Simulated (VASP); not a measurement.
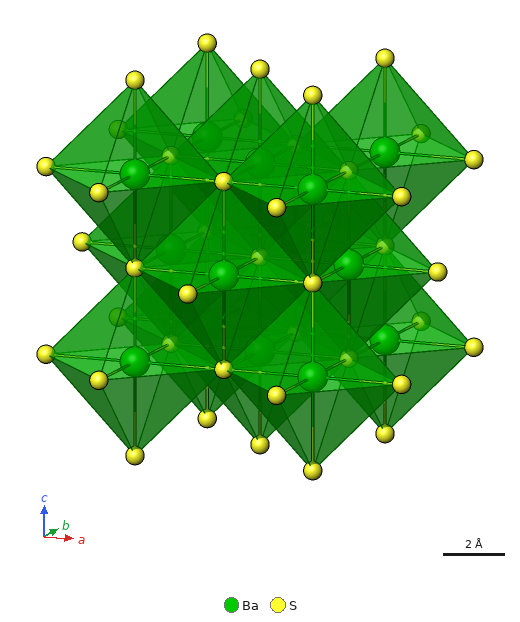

**Figure 1.** The structure (polyhedral view of the cell 4 times as large as that of the calculation, set on its symmetry axes, seen slightly off an axis; polyhedra are completed across the faces of the cell).

**Potential calculation of BaS**

- system: BaS (Fm-3m, 2 atoms in the cell)
- method: Kohn-Sham DFT of a periodic cell, LDA, VASP PAW LDA potentials, recommended, no spin polarisation (VASP 6.6.1)

The structure was built on a prototype by a generator; it need not be a known phase.

## INCAR
```
ALGO = Normal ; EDIFF = 1E-7
ENCUT = 520 ; ISIF = 2
ISMEAR = 0 ; LASPH = True
LCHARG = True ; LREAL = False
LVHAR = True ; LWAVE = False
NELM = 100 ; PREC = Accurate
SIGMA = 0.02
```

## KPOINTS
```
k-points
0
Gamma
  8 8 8
```

## POSCAR
```
BaS                                     
1.0
    0.0000000000      3.1516670685      3.1516670685
    3.1516670685      0.0000000000      3.1516670685
    3.1516670685      3.1516670685     -0.0000000000
  Ba              S             
     1     1
Direct
     0.0000000000000000    0.0000000000000000    0.0000000000000000
     0.5000000000000000    0.5000000000000000    0.5000000000000000
```

Run as:
```bash
cat potpaw_LDA.64/Ba_sv/POTCAR potpaw_LDA.64/S/POTCAR > POTCAR
mpirun -np 1 vasp_std > vasp.out
```

## OSZICAR
```
N       E                     dE             d eps       ncg     rms          rms(c)
DAV:   1     0.841625070967E+02    0.84163E+02   -0.70830E+03   696   0.117E+03
DAV:   2    -0.675979315800E+01   -0.90922E+02   -0.84311E+02   936   0.195E+02
DAV:   3    -0.115780273738E+02   -0.48182E+01   -0.47792E+01   900   0.480E+01
DAV:   4    -0.116896604723E+02   -0.11163E+00   -0.11140E+00   980   0.750E+00
DAV:   5    -0.116925391537E+02   -0.28787E-02   -0.28784E-02   952   0.918E-01    0.513E+00
DAV:   6    -0.112021841713E+02    0.49035E+00   -0.10995E+00   812   0.602E+00    0.360E+00
DAV:   7    -0.111801152706E+02    0.22069E-01   -0.19733E-01  1048   0.253E+00    0.203E+00
DAV:   8    -0.111753640559E+02    0.47512E-02   -0.19645E-02   816   0.929E-01    0.223E-01
DAV:   9    -0.111747456732E+02    0.61838E-03   -0.31059E-03   880   0.375E-01    0.164E-01
DAV:  10    -0.111749004265E+02   -0.15475E-03   -0.22905E-04   816   0.112E-01    0.402E-02
DAV:  11    -0.111748958767E+02    0.45498E-05   -0.44308E-05   948   0.387E-02    0.261E-02
DAV:  12    -0.111748961774E+02   -0.30070E-06   -0.36590E-06   812   0.159E-02    0.679E-03
DAV:  13    -0.111748962012E+02   -0.23821E-07   -0.18176E-07   756   0.346E-03
   1 F= -.11174896E+02 E0= -.11174896E+02  d E =-.151934E-22
```

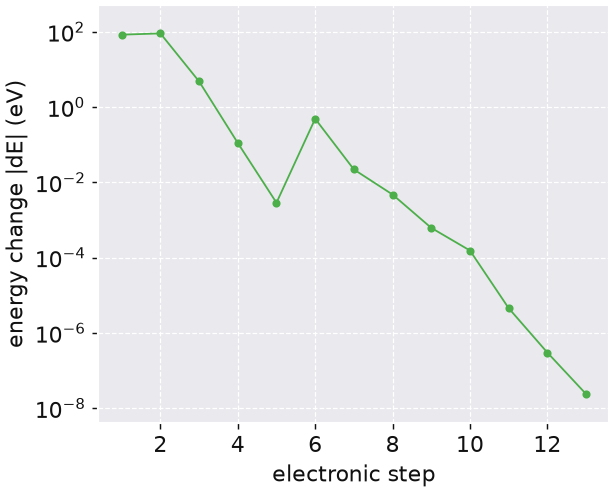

**Figure 2.** Convergence of the self-consistent field: energy change |dE| against the electronic step. It takes 13 electronic steps. The density is held fixed in the first few steps, and dE rises again when its update begins.

## Parts of OUTCAR
```
EDIFF = 1E-7
   ENCUT = 520
   ISIF = 2
   ISMEAR = 0
   LASPH = True
   LREAL = False
   NELM = 100
   PREC = Accurate

 ion  position               nearest neighbor table
   1  0.000  0.000  0.000-   2 3.15   2 3.15   2 3.15   2 3.15   2 3.15   2 3.15
   2  0.500  0.500  0.500-   1 3.15   1 3.15   1 3.15   1 3.15   1 3.15   1 3.15

  LATTYP: Found a face centered cubic cell.
 ALAT       =     6.3033341370

  Lattice vectors:

 A1 = (   0.0000000000,   3.1516670685,   3.1516670685)
 A2 = (   3.1516670685,   0.0000000000,   3.1516670685)
 A3 = (   3.1516670685,   3.1516670685,   0.0000000000)

Analysis of symmetry for initial positions (statically):
=====================================================================
 Subroutine PRICEL returns:
 Original cell was already a primitive cell.

 Routine SETGRP: Setting up the symmetry group for a
 face centered cubic supercell.

 Subroutine GETGRP returns: Found 48 space group operations
 (whereof 48 operations were pure point group operations)
 out of a pool of 48 trial point group operations.

The static configuration has the point symmetry O_h .

Analysis of symmetry for dynamics (positions and initial velocities):
=====================================================================
 Subroutine PRICEL returns:
 Original cell was already a primitive cell.

 Routine SETGRP: Setting up the symmetry group for a
 face centered cubic supercell.

 Subroutine GETGRP returns: Found 48 space group operations
 (whereof 48 operations were pure point group operations)
 out of a pool of 48 trial point group operations.

The dynamic configuration has the point symmetry O_h .

 Subroutine INISYM returns: Found 48 space group operations
 (whereof 48 operations are pure point group operations),
 and found     1 'primitive' translations

----------------------------------------------------------------------------------------

                                     Primitive cell

  volume of cell :      62.6111

  direct lattice vectors                    reciprocal lattice vectors
     0.000000000  3.151667069  3.151667069    -0.158646199  0.158646199  0.158646199
     3.151667069  0.000000000  3.151667069     0.158646199 -0.158646199  0.158646199
     3.151667069  3.151667069  0.000000000     0.158646199  0.158646199 -0.158646199

  length of vectors
     4.457130312  4.457130312  4.457130312     0.274783277  0.274783277  0.274783277

  position of ions in fractional coordinates (direct lattice)
     0.000000000  0.000000000  0.000000000
     0.500000000  0.500000000  0.500000000

  ion indices of the primitive-cell ions
   primitive index   ion index
                 1           1
                 2           2

----------------------------------------------------------------------------------------

 KPOINTS: k-points

Automatic generation of k-mesh.
 Grid dimensions read from file:
 generate k-points for:    8    8    8

 Generating k-lattice:

  Cartesian coordinates                     Fractional coordinates (reciprocal lattice)
    -0.019830775  0.019830775  0.019830775     0.125000000  0.000000000  0.000000000
     0.019830775 -0.019830775  0.019830775     0.000000000  0.125000000  0.000000000
     0.019830775  0.019830775 -0.019830775     0.000000000  0.000000000  0.125000000

  Length of vectors
     0.034347910  0.034347910  0.034347910

  Shift w.r.t. Gamma in fractional coordinates (k-lattice)
     0.000000000  0.000000000  0.000000000

 Subroutine IBZKPT returns following result:
 ===========================================

 Found     29 irreducible k-points:

 Following reciprocal coordinates:
            Coordinates               Weight
  0.000000  0.000000  0.000000      1.000000
  0.125000  0.000000  0.000000      8.000000
  0.250000  0.000000  0.000000      8.000000
  0.375000  0.000000  0.000000      8.000000
  0.500000  0.000000  0.000000      4.000000
  0.125000  0.125000  0.000000      6.000000
  0.250000  0.125000  0.000000     24.000000
  0.375000  0.125000  0.000000     24.000000
  0.500000  0.125000  0.000000     24.000000
 -0.375000  0.125000  0.000000     24.000000
 -0.250000  0.125000  0.000000     24.000000
 -0.125000  0.125000  0.000000     12.000000
  0.250000  0.250000  0.000000      6.000000
  0.375000  0.250000  0.000000     24.000000
  0.500000  0.250000  0.000000     24.000000
 -0.375000  0.250000  0.000000     24.000000
 -0.250000  0.250000  0.000000     12.000000
  0.375000  0.375000  0.000000      6.000000
  0.500000  0.375000  0.000000     24.000000
 -0.375000  0.375000  0.000000     12.000000
  0.500000  0.500000  0.000000      3.000000
  0.375000  0.250000  0.125000     24.000000
  0.500000  0.250000  0.125000     48.000000
 -0.375000  0.250000  0.125000     24.000000
 [... further k-points ...]
   k-points           NKPTS =     29   k-points in BZ     NKDIM =     29   number of bands    NBANDS=     12
   number of dos      NEDOS =    301   number of ions     NIONS =      2
   total plane-waves  NPLWV =  46656
   dimension x,y,z NGX =    36 NGY =   36 NGZ =   36
   dimension x,y,z NGXF=    72 NGYF=   72 NGZF=   72
   ions per type =               1   1
   NGX,Y,Z   is equivalent  to a cutoff of  13.43, 13.43, 13.43 a.u.
   NGXF,Y,Z  is equivalent  to a cutoff of  26.86, 26.86, 26.86 a.u.
 SYSTEM =  unknown system
   PREC   = accura    normal or accurate (medium, high low for compatibility)
   ISTART =      0    job   : 0-new  1-cont  2-samecut
   ICHARG =      2    charge: 1-file 2-atom 10-const
   ISPIN  =      1    spin polarized calculation?
   LNONCOLLINEAR =      F non collinear calculations
   LSORBIT =      F    spin-orbit coupling
   LASPH  =      T    aspherical Exc in radial PAW
   ENCUT  =  520.0 eV  38.22 Ry    6.18 a.u.   8.29  8.29  8.29*2*pi/ulx,y,z
   NELM   =    100;   NELMIN=  2; NELMDL= -5     # of ELM steps
   EDIFF  = 0.1E-06   stopping-criterion for ELM
   LREAL  =      F    real-space projection
   EDIFFG = 0.1E-05   stopping-criterion for IOM
   NSW    =      0    number of steps for IOM
   IBRION =     -1    ionic relax: 0-MD 1-quasi-New 2-CG
   NFREE  =      0    steps in history (QN), initial steepest desc. (CG)
   ISIF   =      2    stress and relaxation
   ISYM   =      2    0-nonsym 1-usesym 2-fastsym
   POTIM  = 0.5000    time-step for ionic-motion
   TEBEG  =    0.0;   TEEND  =   0.0 temperature during run
   PSTRESS=    0.0 pullay stress
   NELECT =      16.0000    total number of electrons
   NUPDOWN=      -1.0000    fix difference up-down
   EMIN   =  10.00;   EMAX   =-10.00  energy-range for DOS
   EFERMI =   0.00;   METHOD = LEGACY
   ISMEAR =     0;   SIGMA  =   0.02  broadening in eV -4-tet -1-fermi 0-gaus
   EFERMI_NEDOS =   21; number of points for ismear=-14 and -15
   IALGO  =     38    algorithm
   IMIX   =      4    mixing-type and parameters
     AMIX     =   0.40;   BMIX     =  1.00
     AMIX_MAG =   1.60;   BMIX_MAG =  1.00
  volume/ion in A,a.u.               =      31.31       211.26
  Fermi-wavevector in a.u.,A,eV,Ry     =   1.038878  1.963194 14.684322  1.079267
  Thomas-Fermi vector in A             =   2.173382
   LORBIT       =      0    0 simple, 1 ext, 2 COOP (PROOUT), +10 PAW based schemes
   GGA     = CA    functional components
   LHFCALC =     F    Hartree Fock is set to
   AEXX    =    0.0000 exact exchange contribution
   IVDW    =     0    specifies the selected vdW correction
   LEPSILON=     F    determine dielectric tensor
   LRPA    =     F    only Hartree local field effects (RPA)
 non-spin polarized calculation
 Gauss-broadening in eV      SIGMA  =   0.02
  energy-cutoff  :      520.00
  volume of cell :       62.61
 maximum number of plane-waves:      1708
 NGX is ok and might be reduce to    36
   NGX = 17   NGY = 17   NGZ = 17

 number of electron      15.9999998 magnetization

 Free energy of the ion-electron system (eV)
  ---------------------------------------------------
  ext. energy  EPLUGINS =         0.00000000
  ---------------------------------------------------
  free energy    TOTEN  =       -11.17489620 eV

  energy without entropy =      -11.17489620  energy(sigma->0) =      -11.17489620

 E-fermi :   1.5873     XC(G=0):  -9.1541     alpha+bet : -9.9739

 val. band max:        1.4562947032   @ k =   0.0000   0.0000   0.0000
 cond. band min:       3.2845037402   @ k =   0.5000   0.5000   0.0000
 fundamental gap:      1.8282090370
 Fermi energy:         1.5873168490

 k-point     1 :       0.0000    0.0000    0.0000
  band No.  band energies     occupation
      1     -24.4261      2.00000
      2      -9.4937      2.00000
      3      -9.4937      2.00000
      4      -9.4937      2.00000
      5      -8.9216      2.00000
      6       1.4563      2.00000
      7       1.4563      2.00000
      8       1.4563      2.00000
      9       4.9646      0.00000
     10       5.1573      0.00000
     11       5.1573      0.00000
     12       5.1573      0.00000

 k-point     2 :       0.1250    0.0000    0.0000
  band No.  band energies     occupation
      1     -24.4178      2.00000
      2      -9.8936      2.00000
      3      -9.5005      2.00000
      4      -9.5005      2.00000
      5      -8.5086      2.00000
      6       1.0023      2.00000
      7       1.2196      2.00000
      8       1.2196      2.00000
      9       5.1595      0.00000
     10       5.4052      0.00000
     11       5.4052      0.00000
     12       5.6055      0.00000

 k-point     3 :       0.2500    0.0000    0.0000
  band No.  band energies     occupation
      1     -24.3978      2.00000
      2     -10.3890      2.00000
      3      -9.5167      2.00000
      4      -9.5167      2.00000
      5      -7.9792      2.00000
      6       0.1983      2.00000
      7       0.7601      2.00000
      8       0.7601      2.00000
      9       5.4021      0.00000
     10       6.0975      0.00000
     11       6.0975      0.00000
     12       6.8477      0.00000

 k-point     4 :       0.3750    0.0000    0.0000
  band No.  band energies     occupation
      1     -24.3777      2.00000
      2     -10.7282      2.00000
      3      -9.5326      2.00000
      4      -9.5326      2.00000
      5      -7.6013      2.00000
      6      -0.4236      2.00000
      7       0.3939      2.00000
      8       0.3939      2.00000
      9       6.0523      0.00000
     10       7.0979      0.00000
     11       7.0979      0.00000
     12       7.6122      0.00000

 k-point     5 :       0.5000    0.0000    0.0000
  band No.  band energies     occupation
      1     -24.3693      2.00000
      2     -10.8479      2.00000
      3      -9.5391      2.00000
      4      -9.5391      2.00000
      5      -7.4640      2.00000
      6      -0.6525      2.00000
      7       0.2600      2.00000
      8       0.2600      2.00000
      9       6.9832      0.00000
     10       7.0470      0.00000
     11       7.7828      0.00000
     12       7.7828      0.00000

 [... the levels of 18 k-points are left out ...]

 k-point    24 :      -0.3750    0.2500    0.1250
  band No.  band energies     occupation
      1     -24.3607      2.00000
      2     -10.6117      2.00000
      3      -9.7301      2.00000
      4      -9.6213      2.00000
      5      -7.8133      2.00000
      6      -0.1513      2.00000
      7       0.5236      2.00000
      8       0.6209      2.00000
      9       6.0258      0.00000
     10       6.2334      0.00000
     11       8.1526      0.00000
     12       8.4357      0.00000

 [... further k-points ...]

------------------------ aborting loop because EDIFF is reached ----------------------------------------

  FORCE on cell =-STRESS in cart. coord.  units (eV):
  Direction    XX          YY          ZZ          XY          YZ          ZX
  --------------------------------------------------------------------------------------
  -------------------------------------------------------------------------------------
  Total       -0.0057538     -0.0057538     -0.0057538      0.0000000      0.0000000      0.0000000
  in kB       -0.1472365     -0.1472365     -0.1472365      0.0000000      0.0000000      0.0000000
  external PRESSURE =      -0.1472365 kB  Pullay stress =       0.0000000 kB

 VOLUME and BASIS-vectors are now :
 -----------------------------------------------------------------------------
  energy-cutoff  :      520.00
  volume of cell :       62.61
      direct lattice vectors                 reciprocal lattice vectors
     0.000000000  3.151667069  3.151667069    -0.158646199  0.158646199  0.158646199
     3.151667069  0.000000000  3.151667069     0.158646199 -0.158646199  0.158646199
     3.151667069  3.151667069  0.000000000     0.158646199  0.158646199 -0.158646199

 POSITION                                       TOTAL-FORCE (eV/Angst)
 -----------------------------------------------------------------------------------
      0.00000      0.00000      0.00000        -0.000000      0.000000      0.000000
      3.15167      3.15167      3.15167         0.000000     -0.000000     -0.000000
 -----------------------------------------------------------------------------------
    total drift:                                0.000000      0.000000      0.000000

  FREE ENERGIE OF THE ION-ELECTRON SYSTEM (eV)
  ---------------------------------------------------
  free  energy   TOTEN  =       -11.1748962012 eV

  energy  without entropy=      -11.1748962012  energy(sigma->0) =      -11.17489620
```

## CONTCAR
```
BaS
   1.00000000000000
     0.0000000000000000    3.1516670685000001    3.1516670685000001
     3.1516670685000001    0.0000000000000000    3.1516670685000001
     3.1516670685000001    3.1516670685000001    0.0000000000000000
  Ba              S
     1     1
Direct
     0.0000000000000000    0.0000000000000000    0.0000000000000000
     0.5000000000000000    0.5000000000000000    0.5000000000000000

  0.00000000E+00  0.00000000E+00  0.00000000E+00
  0.00000000E+00  0.00000000E+00  0.00000000E+00
```

## Results in brief

```json
{"quantity": "outcome", "value": "converged"}
{"quantity": "space group (tolerance 0.01 Å)", "value": "Fm-3m (225)"}
{"quantity": "electrons treated", "value": "16"}
{"quantity": "free energy", "value": "−11.1749 eV"}
{"quantity": "Fermi energy of the self-consistent step", "value": "1.587 eV"}
{"quantity": "gap on the k-point mesh", "value": "1.83 eV"}
{"quantity": "pressure", "value": "−0.01 GPa"}
{"quantity": "largest force (length of the vector)", "value": "under 0.001 eV/Å"}
{"quantity": "hardware", "value": "1 thread of Intel Xeon @ 2.50GHz (Skylake/Cascade Lake), 64 GiB of memory available, shared host"}
{"quantity": "wall time", "value": "18 s"}
{"quantity": "peak memory", "value": "0.17 GiB"}
```
